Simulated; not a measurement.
## GeH5F: molecular dynamics (part 1 of 3)

System: GeH5F.
Method: UKS PBE-D4/def2-SVP.

It belongs to a series of runs on one base structure; here: dynamics from the highest image of the converged band. Figures and captions count atoms from 1; the log counts them from 0 in places.

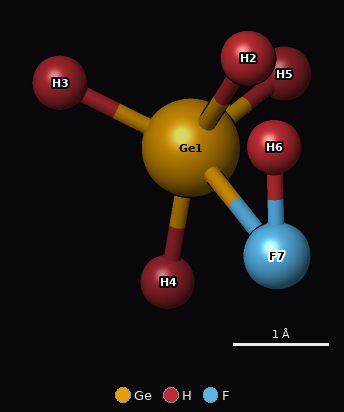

*The starting structure (ball-and-stick view, seen at a tilt; atoms are numbered from 1 in the order of the input). Sticks mark near contacts.*

## Input
```yaml
crystal:
  periodic: [false, false, false]
  atoms:
    - { symbol: Ge, position_ang: [-0.392413, -0.11437, 0.3685] }
    - { symbol: H, position_ang: [1.30494, -0.497204, -0.258207] }
    - { symbol: H, position_ang: [-0.711596, -1.629784, 0.271425] }
    - { symbol: H, position_ang: [-1.708754, 0.670132, 0.103583] }
    - { symbol: H, position_ang: [0.205146, 0.330178, 1.725232] }
    - { symbol: H, position_ang: [1.053836, 0.236247, -0.921817] }
    - { symbol: F, position_ang: [0.248842, 1.004802, -1.288717] }
magnetization:
  spin_polarized: true
basis:
  gaussian: { orbitals: def2-SVP }
hamiltonian:
  xc: pbe
  dispersion: d4
md:
  timestep: 0.5
  n_steps: 200
  ensemble: nve
  temperature: 100.0
  initial_velocities: maxwell_boltzmann
  seed: 8671
```

Machine: 2 threads of Intel Xeon (Emerald Rapids), 16 GiB of memory available, shared host.

Launch command:
```bash
dft run input.yaml --threads 2 --pin off --max-ram 3072MiB --backend cpu --events-out ev --progress --plain --runs-dir out
```

## Log
```
Engine: dft, x86_64-unknown-linux-gnu
Functional definition: PBE
  parameter kappa = 0.804
  parameter beta = 0.06672455060314922
  exchange = pbe_x(kappa = kappa, mu = beta*pi^2/3)
  correlation = pbe_c(beta = beta)
789 factors; their error is unknown
mean field evaluation 1: about -59291.9896 eV, gradient 2.5e1 eV
mean field evaluation 2: about -59283.2374 eV, gradient 5.9e1 eV
mean field evaluation 4: about -59293.7979 eV, gradient 2.4e0 eV
mean field evaluation 8: about -59293.7621 eV, gradient 4.5e-2 eV
mean field -59293.76205937 eV, -2179.0055649266 hartree, gradient 5.3e-5 eV, S^2 0.000000; 0 other end points of the search recorded, 0 dependent functions left out
the calculation of the forces begins
reference -59293.76208972 eV, -2179.0055660417 hartree; 23, 23 occupied and 48, 48 virtual orbitals, 789 factors
md step     0: t =     0.00 fs  T =   100.0 K  F+E_penalty+E_count = -59293.84083631 eV  E_kin = 0.064630 eV  conserved = -59293.77620631 eV  (25 SCF iters)
these checks for a lower state are left out or cut short: starts, cluster_reference, orbital_swaps, neighbouring_geometries, increment
789 factors; their error is unknown
mean field evaluation 16: about -59293.8109 eV, gradient 6.7e-4 eV
mean field -59293.76137526 eV, -2179.0055397859 hartree, gradient 5.5e-6 eV, S^2 0.000000; 0 other end points of the search recorded, 0 dependent functions left out
the calculation of the forces begins
reference -59293.76140563 eV, -2179.0055409019 hartree; 23, 23 occupied and 48, 48 virtual orbitals, 789 factors
md step     1: t =     0.50 fs  T =    98.6 K  F+E_penalty+E_count = -59293.83993617 eV  E_kin = 0.063738 eV  conserved = -59293.77619865 eV  (30 SCF iters)
[... from here on the SCF iterations and repeated set-up lines of each step are left out, up to the last step ...]
md step     2: t =     1.00 fs  T =    94.7 K  F+E_penalty+E_count = -59293.83735213 eV  E_kin = 0.061174 eV  conserved = -59293.77617817 eV  (30 SCF iters)
md step     3: t =     1.50 fs  T =    88.6 K  F+E_penalty+E_count = -59293.83340906 eV  E_kin = 0.057261 eV  conserved = -59293.77614777 eV  (30 SCF iters)
md step     4: t =     2.00 fs  T =    81.2 K  F+E_penalty+E_count = -59293.82858720 eV  E_kin = 0.052476 eV  conserved = -59293.77611168 eV  (30 SCF iters)
md step     5: t =     2.50 fs  T =    73.3 K  F+E_penalty+E_count = -59293.82345854 eV  E_kin = 0.047385 eV  conserved = -59293.77607389 eV  (30 SCF iters)
md step     6: t =     3.00 fs  T =    65.9 K  F+E_penalty+E_count = -59293.81861489 eV  E_kin = 0.042575 eV  conserved = -59293.77604019 eV  (30 SCF iters)
md step     7: t =     3.50 fs  T =    59.7 K  F+E_penalty+E_count = -59293.81458909 eV  E_kin = 0.038575 eV  conserved = -59293.77601426 eV  (30 SCF iters)
md step     8: t =     4.00 fs  T =    55.4 K  F+E_penalty+E_count = -59293.81179222 eV  E_kin = 0.035793 eV  conserved = -59293.77599884 eV  (30 SCF iters)
md step     9: t =     4.50 fs  T =    53.3 K  F+E_penalty+E_count = -59293.81046967 eV  E_kin = 0.034475 eV  conserved = -59293.77599500 eV  (30 SCF iters)
md step    10: t =     5.00 fs  T =    53.7 K  F+E_penalty+E_count = -59293.81068444 eV  E_kin = 0.034682 eV  conserved = -59293.77600201 eV  (30 SCF iters)
md step    11: t =     5.50 fs  T =    56.2 K  F+E_penalty+E_count = -59293.81232827 eV  E_kin = 0.036311 eV  conserved = -59293.77601773 eV  (30 SCF iters)
md step    12: t =     6.00 fs  T =    60.5 K  F+E_penalty+E_count = -59293.81515585 eV  E_kin = 0.039117 eV  conserved = -59293.77603914 eV  (30 SCF iters)
md step    13: t =     6.50 fs  T =    66.2 K  F+E_penalty+E_count = -59293.81883366 eV  E_kin = 0.042771 eV  conserved = -59293.77606295 eV  (30 SCF iters)
md step    14: t =     7.00 fs  T =    72.6 K  F+E_penalty+E_count = -59293.82299392 eV  E_kin = 0.046908 eV  conserved = -59293.77608616 eV  (30 SCF iters)
md step    15: t =     7.50 fs  T =    79.2 K  F+E_penalty+E_count = -59293.82728473 eV  E_kin = 0.051178 eV  conserved = -59293.77610639 eV  (30 SCF iters)
md step    16: t =     8.00 fs  T =    85.5 K  F+E_penalty+E_count = -59293.83141080 eV  E_kin = 0.055289 eV  conserved = -59293.77612197 eV  (26 SCF iters)
md step    17: t =     8.50 fs  T =    91.3 K  F+E_penalty+E_count = -59293.83516341 eV  E_kin = 0.059031 eV  conserved = -59293.77613219 eV  (30 SCF iters)
md step    18: t =     9.00 fs  T =    96.4 K  F+E_penalty+E_count = -59293.83843978 eV  E_kin = 0.062304 eV  conserved = -59293.77613594 eV  (30 SCF iters)
md step    19: t =     9.50 fs  T =   100.8 K  F+E_penalty+E_count = -59293.84126028 eV  E_kin = 0.065128 eV  conserved = -59293.77613199 eV  (30 SCF iters)
md step    20: t =    10.00 fs  T =   104.7 K  F+E_penalty+E_count = -59293.84378691 eV  E_kin = 0.067668 eV  conserved = -59293.77611873 eV  (29 SCF iters)
md step    21: t =    10.50 fs  T =   108.7 K  F+E_penalty+E_count = -59293.84634566 eV  E_kin = 0.070251 eV  conserved = -59293.77609426 eV  (29 SCF iters)
md step    22: t =    11.00 fs  T =   113.6 K  F+E_penalty+E_count = -59293.84944635 eV  E_kin = 0.073388 eV  conserved = -59293.77605809 eV  (29 SCF iters)
md step    23: t =    11.50 fs  T =   120.3 K  F+E_penalty+E_count = -59293.85377776 eV  E_kin = 0.077765 eV  conserved = -59293.77601317 eV  (29 SCF iters)
md step    24: t =    12.00 fs  T =   130.2 K  F+E_penalty+E_count = -59293.86014650 eV  E_kin = 0.084178 eV  conserved = -59293.77596809 eV  (29 SCF iters)
md step    25: t =    12.50 fs  T =   144.5 K  F+E_penalty+E_count = -59293.86933214 eV  E_kin = 0.093395 eV  conserved = -59293.77593681 eV  (29 SCF iters)
md step    26: t =    13.00 fs  T =   163.9 K  F+E_penalty+E_count = -59293.88186544 eV  E_kin = 0.105930 eV  conserved = -59293.77593542 eV  (29 SCF iters)
md step    27: t =    13.50 fs  T =   188.5 K  F+E_penalty+E_count = -59293.89778811 eV  E_kin = 0.121814 eV  conserved = -59293.77597403 eV  (29 SCF iters)
md step    28: t =    14.00 fs  T =   217.3 K  F+E_penalty+E_count = -59293.91650391 eV  E_kin = 0.140453 eV  conserved = -59293.77605112 eV  (28 SCF iters)
md step    29: t =    14.50 fs  T =   248.6 K  F+E_penalty+E_count = -59293.93681533 eV  E_kin = 0.160664 eV  conserved = -59293.77615102 eV  (30 SCF iters)
md step    30: t =    15.00 fs  T =   279.9 K  F+E_penalty+E_count = -59293.95717296 eV  E_kin = 0.180924 eV  conserved = -59293.77624865 eV  (29 SCF iters)
md step    31: t =    15.50 fs  T =   309.1 K  F+E_penalty+E_count = -59293.97606329 eV  E_kin = 0.199744 eV  conserved = -59293.77631908 eV  (29 SCF iters)
md step    32: t =    16.00 fs  T =   334.3 K  F+E_penalty+E_count = -59293.99239676 eV  E_kin = 0.216051 eV  conserved = -59293.77634555 eV  (29 SCF iters)
md step    33: t =    16.50 fs  T =   355.0 K  F+E_penalty+E_count = -59294.00577187 eV  E_kin = 0.229448 eV  conserved = -59293.77632403 eV  (29 SCF iters)
md step    34: t =    17.00 fs  T =   371.8 K  F+E_penalty+E_count = -59294.01654753 eV  E_kin = 0.240287 eV  conserved = -59293.77626080 eV  (26 SCF iters)
md step    35: t =    17.50 fs  T =   386.1 K  F+E_penalty+E_count = -59294.02573530 eV  E_kin = 0.249563 eV  conserved = -59293.77617236 eV  (29 SCF iters)
md step    36: t =    18.00 fs  T =   400.2 K  F+E_penalty+E_count = -59294.03474694 eV  E_kin = 0.258669 eV  conserved = -59293.77607825 eV  (29 SCF iters)
md step    37: t =    18.50 fs  T =   416.3 K  F+E_penalty+E_count = -59294.04507225 eV  E_kin = 0.269070 eV  conserved = -59293.77600222 eV  (28 SCF iters)
md step    38: t =    19.00 fs  T =   436.3 K  F+E_penalty+E_count = -59294.05792737 eV  E_kin = 0.281965 eV  conserved = -59293.77596285 eV  (29 SCF iters, 3 dispersion substeps)
md step    39: t =    19.50 fs  T =   461.1 K  F+E_penalty+E_count = -59294.07395247 eV  E_kin = 0.297979 eV  conserved = -59293.77597366 eV  (29 SCF iters, 3 dispersion substeps)
md step    40: t =    20.00 fs  T =   490.4 K  F+E_penalty+E_count = -59294.09301075 eV  E_kin = 0.316974 eV  conserved = -59293.77603705 eV  (29 SCF iters, 3 dispersion substeps)
md step    41: t =    20.50 fs  T =   523.0 K  F+E_penalty+E_count = -59294.11417058 eV  E_kin = 0.338032 eV  conserved = -59293.77613868 eV  (29 SCF iters, 3 dispersion substeps)
md step    42: t =    21.00 fs  T =   556.5 K  F+E_penalty+E_count = -59294.13594469 eV  E_kin = 0.359698 eV  conserved = -59293.77624669 eV  (29 SCF iters, 3 dispersion substeps)
md step    43: t =    21.50 fs  T =   588.7 K  F+E_penalty+E_count = -59294.15680085 eV  E_kin = 0.380485 eV  conserved = -59293.77631616 eV  (29 SCF iters, 3 dispersion substeps)
md step    44: t =    22.00 fs  T =   618.2 K  F+E_penalty+E_count = -59294.17583852 eV  E_kin = 0.399529 eV  conserved = -59293.77630946 eV  (29 SCF iters, 3 dispersion substeps)
md step    45: t =    22.50 fs  T =   645.4 K  F+E_penalty+E_count = -59294.19332566 eV  E_kin = 0.417102 eV  conserved = -59293.77622409 eV  (29 SCF iters, 3 dispersion substeps)
md step    46: t =    23.00 fs  T =   672.4 K  F+E_penalty+E_count = -59294.21068460 eV  E_kin = 0.434575 eV  conserved = -59293.77611005 eV  (28 SCF iters, 3 dispersion substeps)
md step    47: t =    23.50 fs  T =   701.9 K  F+E_penalty+E_count = -59294.22970147 eV  E_kin = 0.453651 eV  conserved = -59293.77605036 eV  (28 SCF iters, 3 dispersion substeps)
md step    48: t =    24.00 fs  T =   735.2 K  F+E_penalty+E_count = -59294.25128065 eV  E_kin = 0.475176 eV  conserved = -59293.77610426 eV  (28 SCF iters, 3 dispersion substeps)
md step    49: t =    24.50 fs  T =   771.0 K  F+E_penalty+E_count = -59294.27457990 eV  E_kin = 0.498322 eV  conserved = -59293.77625760 eV  (28 SCF iters, 3 dispersion substeps)
md step    50: t =    25.00 fs  T =   805.8 K  F+E_penalty+E_count = -59294.29723492 eV  E_kin = 0.520805 eV  conserved = -59293.77642985 eV  (28 SCF iters, 3 dispersion substeps)
md step    51: t =    25.50 fs  T =   835.6 K  F+E_penalty+E_count = -59294.31657227 eV  E_kin = 0.540042 eV  conserved = -59293.77653001 eV  (28 SCF iters, 3 dispersion substeps)
md step    52: t =    26.00 fs  T =   857.9 K  F+E_penalty+E_count = -59294.33098940 eV  E_kin = 0.554476 eV  conserved = -59293.77651300 eV  (29 SCF iters, 3 dispersion substeps)
md step    53: t =    26.50 fs  T =   873.1 K  F+E_penalty+E_count = -59294.34068473 eV  E_kin = 0.564293 eV  conserved = -59293.77639187 eV  (26 SCF iters, 3 dispersion substeps)
md step    54: t =    27.00 fs  T =   883.9 K  F+E_penalty+E_count = -59294.34750474 eV  E_kin = 0.571291 eV  conserved = -59293.77621405 eV  (29 SCF iters, 3 dispersion substeps)
md step    55: t =    27.50 fs  T =   894.6 K  F+E_penalty+E_count = -59294.35419850 eV  E_kin = 0.578158 eV  conserved = -59293.77604000 eV  (29 SCF iters, 3 dispersion substeps)
md step    56: t =    28.00 fs  T =   909.1 K  F+E_penalty+E_count = -59294.36348047 eV  E_kin = 0.587560 eV  conserved = -59293.77592029 eV  (29 SCF iters, 3 dispersion substeps)
md step    57: t =    28.50 fs  T =   930.4 K  F+E_penalty+E_count = -59294.37722279 eV  E_kin = 0.601335 eV  conserved = -59293.77588771 eV  (29 SCF iters, 3 dispersion substeps)
md step    58: t =    29.00 fs  T =   959.3 K  F+E_penalty+E_count = -59294.39592679 eV  E_kin = 0.619973 eV  conserved = -59293.77595377 eV  (29 SCF iters, 3 dispersion substeps)
md step    59: t =    29.50 fs  T =   994.0 K  F+E_penalty+E_count = -59294.41855351 eV  E_kin = 0.642450 eV  conserved = -59293.77610351 eV  (29 SCF iters, 3 dispersion substeps)
md step    60: t =    30.00 fs  T =  1031.3 K  F+E_penalty+E_count = -59294.44279028 eV  E_kin = 0.666499 eV  conserved = -59293.77629082 eV  (28 SCF iters, 3 dispersion substeps)
md step    61: t =    30.50 fs  T =  1066.6 K  F+E_penalty+E_count = -59294.46580758 eV  E_kin = 0.689366 eV  conserved = -59293.77644158 eV  (27 SCF iters, 3 dispersion substeps)
md step    62: t =    31.00 fs  T =  1096.9 K  F+E_penalty+E_count = -59294.48542062 eV  E_kin = 0.708942 eV  conserved = -59293.77647853 eV  (27 SCF iters, 3 dispersion substeps)
md step    63: t =    31.50 fs  T =  1121.6 K  F+E_penalty+E_count = -59294.50124623 eV  E_kin = 0.724878 eV  conserved = -59293.77636774 eV  (25 SCF iters, 3 dispersion substeps)
md step    64: t =    32.00 fs  T =  1143.4 K  F+E_penalty+E_count = -59294.51512394 eV  E_kin = 0.738953 eV  conserved = -59293.77617094 eV  (24 SCF iters, 3 dispersion substeps)
md step    65: t =    32.50 fs  T =  1166.8 K  F+E_penalty+E_count = -59294.53013597 eV  E_kin = 0.754111 eV  conserved = -59293.77602534 eV  (24 SCF iters, 3 dispersion substeps)
md step    66: t =    33.00 fs  T =  1195.2 K  F+E_penalty+E_count = -59294.54851499 eV  E_kin = 0.772463 eV  conserved = -59293.77605244 eV  (25 SCF iters, 3 dispersion substeps)
md step    67: t =    33.50 fs  T =  1227.9 K  F+E_penalty+E_count = -59294.56986283 eV  E_kin = 0.793614 eV  conserved = -59293.77624879 eV  (25 SCF iters, 3 dispersion substeps)
md step    68: t =    34.00 fs  T =  1260.6 K  F+E_penalty+E_count = -59294.59121256 eV  E_kin = 0.814728 eV  conserved = -59293.77648446 eV  (25 SCF iters, 3 dispersion substeps)
md step    69: t =    34.50 fs  T =  1287.9 K  F+E_penalty+E_count = -59294.60895372 eV  E_kin = 0.832343 eV  conserved = -59293.77661076 eV  (25 SCF iters, 3 dispersion substeps)
md step    70: t =    35.00 fs  T =  1306.7 K  F+E_penalty+E_count = -59294.62109006 eV  E_kin = 0.844529 eV  conserved = -59293.77656137 eV  (25 SCF iters, 3 dispersion substeps)
md step    71: t =    35.50 fs  T =  1318.2 K  F+E_penalty+E_count = -59294.62830739 eV  E_kin = 0.851937 eV  conserved = -59293.77637088 eV  (26 SCF iters, 3 dispersion substeps)
md step    72: t =    36.00 fs  T =  1326.6 K  F+E_penalty+E_count = -59294.63350485 eV  E_kin = 0.857375 eV  conserved = -59293.77613002 eV  (25 SCF iters, 3 dispersion substeps)
md step    73: t =    36.50 fs  T =  1337.6 K  F+E_penalty+E_count = -59294.64041723 eV  E_kin = 0.864484 eV  conserved = -59293.77593279 eV  (25 SCF iters, 3 dispersion substeps)
md step    74: t =    37.00 fs  T =  1355.9 K  F+E_penalty+E_count = -59294.65213205 eV  E_kin = 0.876286 eV  conserved = -59293.77584566 eV  (24 SCF iters, 3 dispersion substeps)
md step    75: t =    37.50 fs  T =  1383.4 K  F+E_penalty+E_count = -59294.67001321 eV  E_kin = 0.894116 eV  conserved = -59293.77589695 eV  (25 SCF iters, 3 dispersion substeps)
md step    76: t =    38.00 fs  T =  1419.1 K  F+E_penalty+E_count = -59294.69324439 eV  E_kin = 0.917172 eV  conserved = -59293.77607271 eV  (25 SCF iters, 3 dispersion substeps)
md step    77: t =    38.50 fs  T =  1458.7 K  F+E_penalty+E_count = -59294.71906867 eV  E_kin = 0.942754 eV  conserved = -59293.77631488 eV  (25 SCF iters, 3 dispersion substeps)
md step    78: t =    39.00 fs  T =  1496.5 K  F+E_penalty+E_count = -59294.74373383 eV  E_kin = 0.967205 eV  conserved = -59293.77652893 eV  (25 SCF iters, 3 dispersion substeps)
md step    79: t =    39.50 fs  T =  1527.7 K  F+E_penalty+E_count = -59294.76399261 eV  E_kin = 0.987380 eV  conserved = -59293.77661216 eV  (25 SCF iters, 3 dispersion substeps)
md step    80: t =    40.00 fs  T =  1550.6 K  F+E_penalty+E_count = -59294.77866405 eV  E_kin = 1.002152 eV  conserved = -59293.77651220 eV  (24 SCF iters, 3 dispersion substeps)
md step    81: t =    40.50 fs  T =  1567.5 K  F+E_penalty+E_count = -59294.78935939 eV  E_kin = 1.013074 eV  conserved = -59293.77628531 eV  (25 SCF iters, 3 dispersion substeps)
md step    82: t =    41.00 fs  T =  1583.6 K  F+E_penalty+E_count = -59294.79955186 eV  E_kin = 1.023464 eV  conserved = -59293.77608821 eV  (24 SCF iters, 3 dispersion substeps)
md step    83: t =    41.50 fs  T =  1603.2 K  F+E_penalty+E_count = -59294.81219900 eV  E_kin = 1.036130 eV  conserved = -59293.77606948 eV  (25 SCF iters, 3 dispersion substeps)
md step    84: t =    42.00 fs  T =  1626.7 K  F+E_penalty+E_count = -59294.82755631 eV  E_kin = 1.051317 eV  conserved = -59293.77623943 eV  (25 SCF iters, 3 dispersion substeps)
md step    85: t =    42.50 fs  T =  1650.3 K  F+E_penalty+E_count = -59294.84302482 eV  E_kin = 1.066562 eV  conserved = -59293.77646234 eV  (25 SCF iters, 3 dispersion substeps)
md step    86: t =    43.00 fs  T =  1668.8 K  F+E_penalty+E_count = -59294.85515148 eV  E_kin = 1.078574 eV  conserved = -59293.77657707 eV  (25 SCF iters, 3 dispersion substeps)
md step    87: t =    43.50 fs  T =  1679.6 K  F+E_penalty+E_count = -59294.86206159 eV  E_kin = 1.085547 eV  conserved = -59293.77651478 eV  (26 SCF iters, 3 dispersion substeps)
md step    88: t =    44.00 fs  T =  1683.8 K  F+E_penalty+E_count = -59294.86457865 eV  E_kin = 1.088262 eV  conserved = -59293.77631672 eV  (25 SCF iters, 3 dispersion substeps)
md step    89: t =    44.50 fs  T =  1685.9 K  F+E_penalty+E_count = -59294.86566931 eV  E_kin = 1.089588 eV  conserved = -59293.77608099 eV  (25 SCF iters, 3 dispersion substeps)
md step    90: t =    45.00 fs  T =  1691.2 K  F+E_penalty+E_count = -59294.86895592 eV  E_kin = 1.093052 eV  conserved = -59293.77590359 eV  (26 SCF iters, 3 dispersion substeps)
md step    91: t =    45.50 fs  T =  1704.1 K  F+E_penalty+E_count = -59294.87719785 eV  E_kin = 1.101351 eV  conserved = -59293.77584700 eV  (23 SCF iters, 3 dispersion substeps)
md step    92: t =    46.00 fs  T =  1725.7 K  F+E_penalty+E_count = -59294.89127395 eV  E_kin = 1.115343 eV  conserved = -59293.77593130 eV  (23 SCF iters, 3 dispersion substeps)
md step    93: t =    46.50 fs  T =  1754.2 K  F+E_penalty+E_count = -59294.90985108 eV  E_kin = 1.133718 eV  conserved = -59293.77613283 eV  (25 SCF iters, 3 dispersion substeps)
md step    94: t =    47.00 fs  T =  1784.6 K  F+E_penalty+E_count = -59294.92977346 eV  E_kin = 1.153388 eV  conserved = -59293.77638576 eV  (25 SCF iters, 3 dispersion substeps)
md step    95: t =    47.50 fs  T =  1811.2 K  F+E_penalty+E_count = -59294.94714090 eV  E_kin = 1.170551 eV  conserved = -59293.77658950 eV  (25 SCF iters, 3 dispersion substeps)
md step    96: t =    48.00 fs  T =  1829.3 K  F+E_penalty+E_count = -59294.95889373 eV  E_kin = 1.182251 eV  conserved = -59293.77664301 eV  (24 SCF iters, 3 dispersion substeps)
md step    97: t =    48.50 fs  T =  1837.9 K  F+E_penalty+E_count = -59294.96434758 eV  E_kin = 1.187843 eV  conserved = -59293.77650475 eV  (26 SCF iters, 3 dispersion substeps)
md step    98: t =    49.00 fs  T =  1840.5 K  F+E_penalty+E_count = -59294.96574211 eV  E_kin = 1.189492 eV  conserved = -59293.77624995 eV  (25 SCF iters, 3 dispersion substeps)
md step    99: t =    49.50 fs  T =  1842.8 K  F+E_penalty+E_count = -59294.96702058 eV  E_kin = 1.190970 eV  conserved = -59293.77605085 eV  (25 SCF iters, 3 dispersion substeps)
md step   100: t =    50.00 fs  T =  1849.3 K  F+E_penalty+E_count = -59294.97122806 eV  E_kin = 1.195176 eV  conserved = -59293.77605214 eV  (25 SCF iters, 3 dispersion substeps)
md step   101: t =    50.50 fs  T =  1860.0 K  F+E_penalty+E_count = -59294.97837315 eV  E_kin = 1.202129 eV  conserved = -59293.77624374 eV  (25 SCF iters, 3 dispersion substeps)
md step   102: t =    51.00 fs  T =  1870.8 K  F+E_penalty+E_count = -59294.98556762 eV  E_kin = 1.209095 eV  conserved = -59293.77647215 eV  (26 SCF iters, 3 dispersion substeps)
md step   103: t =    51.50 fs  T =  1876.4 K  F+E_penalty+E_count = -59294.98929746 eV  E_kin = 1.212723 eV  conserved = -59293.77657453 eV  (26 SCF iters, 3 dispersion substeps)
md step   104: t =    52.00 fs  T =  1874.4 K  F+E_penalty+E_count = -59294.98789177 eV  E_kin = 1.211398 eV  conserved = -59293.77649345 eV  (25 SCF iters, 3 dispersion substeps)
md step   105: t =    52.50 fs  T =  1866.3 K  F+E_penalty+E_count = -59294.98247681 eV  E_kin = 1.206193 eV  conserved = -59293.77628343 eV  (25 SCF iters, 3 dispersion substeps)
md step   106: t =    53.00 fs  T =  1857.0 K  F+E_penalty+E_count = -59294.97621892 eV  E_kin = 1.200169 eV  conserved = -59293.77604986 eV  (25 SCF iters, 3 dispersion substeps)
```

Time and hardware: the PBE-D4/def2-SVP dynamics run behind this (7 atoms in its input) took 2.1 min of wall time on 2 threads of Intel Xeon Platinum 8559C (Emerald Rapids). The machine was shared with other jobs. The program was a development build.
